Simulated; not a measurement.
BNH4OClF: several calculations on one system

## 1. Relaxation

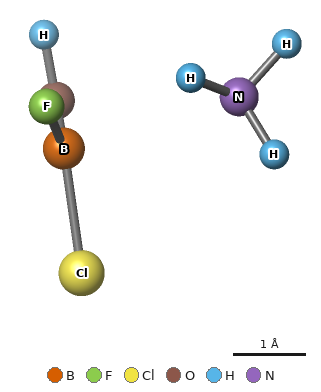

This is the input geometry for a relaxation of BNH4OClF. Style: ball-and-stick. Shown at a tilt.

The run was meant to prepare an end point of a later path (reaction) calculation, from a guessed geometry; whether the relaxed structure still is that end point isn't judged here.

Method: RHF/6-31G* in the program.

Input
```yaml
crystal:
  periodic: [false, false, false]
  atoms:
    - { symbol: B, position_ang: [0.056, -0.486635, -0.107681] }
    - { symbol: F, position_ang: [-0.075181, -0.567949, 1.206505] }
    - { symbol: Cl, position_ang: [1.66765, -0.652951, -0.804721] }
    - { symbol: O, position_ang: [-1.014976, -0.453847, -0.901413] }
    - { symbol: H, position_ang: [-1.832178, -0.399025, -0.425275] }
    - { symbol: "N", position_ang: [0.304442, 2.086319, 0.819976] }
    - { symbol: H, position_ang: [1.261873, 2.380936, 0.775611] }
    - { symbol: H, position_ang: [-0.260066, 2.907172, 0.940179] }
    - { symbol: H, position_ang: [0.202436, 1.497981, 1.653218] }
basis:
  gaussian: { orbitals: "6-31G*" }
hamiltonian:
  xc: hf
relax:
  f_tol: 0.03
  max_steps: 50
```

Command:
```bash
dft run input.yaml --threads 1 --pin off --max-ram 2048MiB --backend cpu --events-out ev --progress --plain --runs-dir out
```

Q: Predict the outcome.

A: Over 26 accepted moves (30 points after the start) the energy falls by 0.542 eV. Largest force component: 0.95 eV/Å at the start, 0.0078 eV/Å at the end. The line search rejected the trial steps at points 2, 13, 19, 22 of the run, counted from 0. The atom that moves furthest after the best rigid fit is H8 (1.14 Å). By element the largest moves are H 1.14 Å, O 0.92 Å, B 0.69 Å, Cl 0.67 Å, N 0.45 Å, F 0.43 Å. Among the contacts that change: B1–N6 2.746 → 1.642 Å, B1–Cl3 1.764 → 1.891 Å, B1–O4 1.333 → 1.392 Å, B1–F2 1.323 → 1.361 Å. New bonds form, among them: B1–N6 (2.75 → 1.64 Å). Bond angles that change, for instance: F2–B1–Cl3 118.5° → 110.3°, Cl3–B1–O4 120.1° → 114.7°, F2–B1–O4 120.9° → 117.7°. Cost: 80 s on 1 thread of Arm Neoverse V1, on a shared host, peak memory 0.16 GiB.

The structure at the end:

```xyz
9

B     0.0617    0.1083    0.2493
F     0.3230   -0.6978    1.3142
Cl    1.3891   -0.1083   -1.0797
O    -1.2445    0.1408   -0.2318
H    -1.4832   -0.6448   -0.7025
N     0.2879    1.6348    0.8109
H     1.2069    1.7524    1.2014
H     0.1644    2.3021    0.0691
H    -0.3954    1.8244    1.5256
```

The end point in the same view:

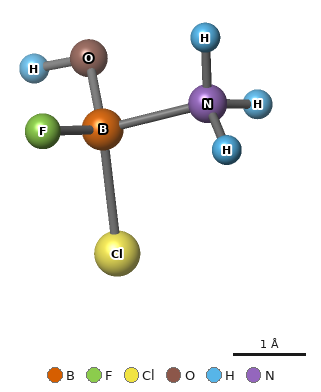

Limits of the set-up: Hartree-Fock leaves out electron correlation.

## 2. Relaxation

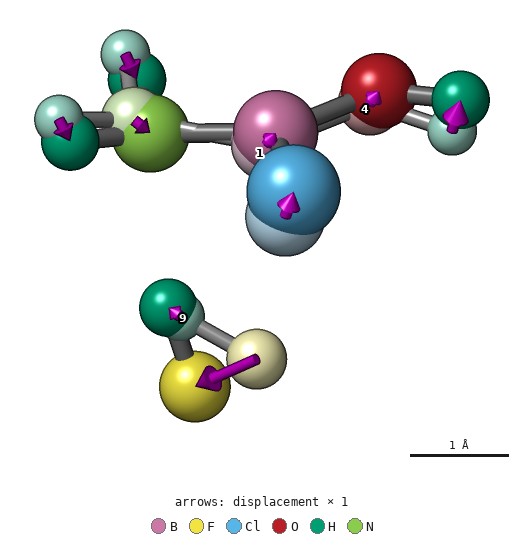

A relaxation of BNH₄OClF. The starting structure is drawn faded, the final one solid; purple arrows show the displacements, at their true length. The two geometries are superimposed by the best rigid fit.

Style: ball-and-stick. Shown at a tilt.

The run was meant to prepare an end point of a later path (reaction) calculation, from a guessed geometry; whether the relaxed structure still is that end point isn't judged here.

All numbers below come from RHF/6-31G* in the program. Settings: no spin polarisation; force threshold 0.03 eV/Å; at most 50 steps.

### Atoms of which element are displaced furthest, and by how much?

Fluorine: up to 0.84 Å, against 0.39 Å for hydrogen.

### Describe the change and its energy.

The F atom moves most after the best rigid fit: 0.84 Å. By element the largest moves are F 0.84 Å, H 0.39 Å, Cl 0.31 Å, N 0.21 Å, O 0.18 Å, B 0.17 Å. Among the contacts that change: B–N 1.480 → 1.414 Å. Over 9 accepted moves (10 points after the start) the energy falls by 4.83 kcal/mol. The largest force component goes from 2 to 0.024 eV/Å. The line search rejected the trial step at point 5 of the run, counted from 0. The run took 29 s on 1 thread of Arm Neoverse V1, with other jobs on the host, peak memory 0.16 GiB.

Limits of the set-up: the start holds two separate molecules, 2.3 Å apart at their closest, whose relative position is a soft coordinate and is computed without a dispersion correction; Hartree-Fock leaves out electron correlation.

## 3. Path

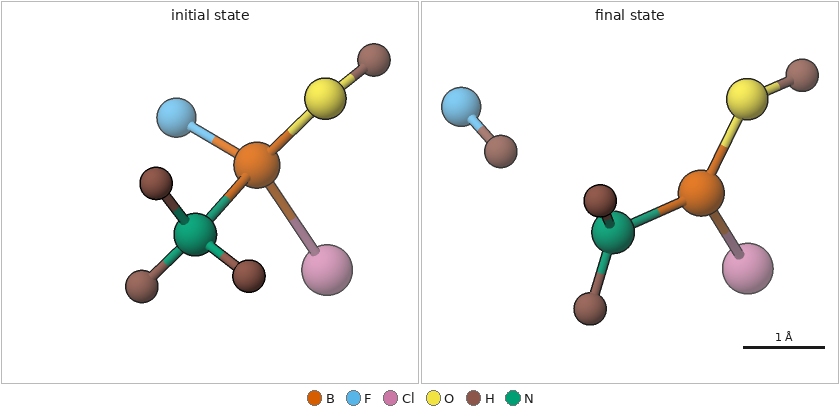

The two relaxed end points of a path for BNH4OClF. A ball-and-stick model, seen from a free direction.

Level of theory: RHF/6-31G*.

Settings: 5 movable images; climbing image; force threshold 0.03 eV/Å; iteration limit 60.

Start:
```xyz
9

B     0.0354    0.1073    0.2513
F     0.2993   -0.7044    1.3113
Cl    1.3098   -0.1657   -1.1184
O    -1.2834    0.1889   -0.1877
H    -1.5675   -0.5884   -0.6467
N     0.3387    1.6259    0.7980
H     1.2737    1.7090    1.1582
H     0.2174    2.2948    0.0572
H    -0.3134    1.8446    1.5332
```

End:
```xyz
9

B     0.0094    0.5363   -0.4038
F     0.1034   -0.0092    2.8190
Cl    1.2757   -0.5100   -1.1145
O    -1.2919    0.2974   -0.6308
H    -1.4751   -0.4777   -1.1434
N     0.3915    1.6107    0.4327
H     1.3294    1.9492    0.4298
H    -0.2847    2.3204    0.6259
H     0.2524    0.5948    2.1415
```

What barrier does the band find between them, and by what path?

Forward barrier 2.13 eV, backward barrier 1.08 eV, with image 4 at the top; the reaction energy is +1.05 eV. Breaking: B1–F2 (1.36 → 1.79 at the top → 3.27 Å), N6–H9 (1.01 → 1.30 at the top → 1.99 Å). Forming: F2–H9 (2.63 → 1.12 at the top → 0.92 Å). The band is converged. At the top, the vibrational analysis gives one imaginary mode (1496i cm⁻¹), as a transition state must have.

Energies of the converged images:

| image | path (Å) | E (eV) |
| --- | --- | --- |
| 0 | 0.00 | 0.000 |
| 1 | 0.60 | 0.024 |
| 2 | 1.20 | 0.061 |
| 3 | 1.79 | 0.455 |
| 4 | 2.39 | 2.132 |
| 5 | 3.20 | 1.131 |
| 6 | 4.00 | 1.048 |

The geometry at the top of the path:

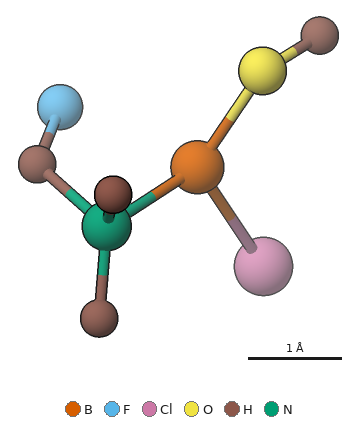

Limits of the set-up: Hartree-Fock leaves out electron correlation.

Cost: 2 min on 1 thread of Arm Neoverse V1, with other jobs on the host, peak memory 0.17 GiB.
